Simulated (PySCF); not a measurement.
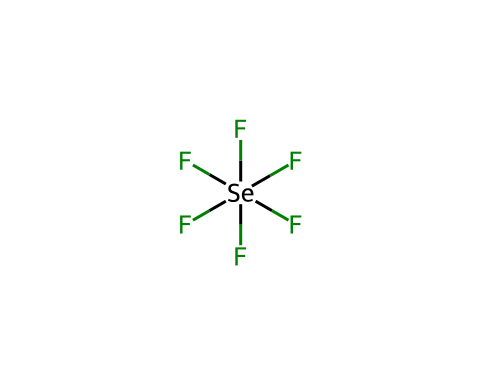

(Drawn from a calculation with PySCF.)

**Transcribe the drawing into SMILES.**

F[Se](F)(F)(F)(F)F

**What is the molecular formula?**

SeF6.

**An optimisation with PBE0-D3(BJ)/def2-SVP gave a structure of which point group?**

Oh.

Time and hardware: the PBE0-D3(BJ)/def2-SVP geometry optimisation behind this (7 atoms in its input) needed 29 s of wall time on one thread (processor not recorded).
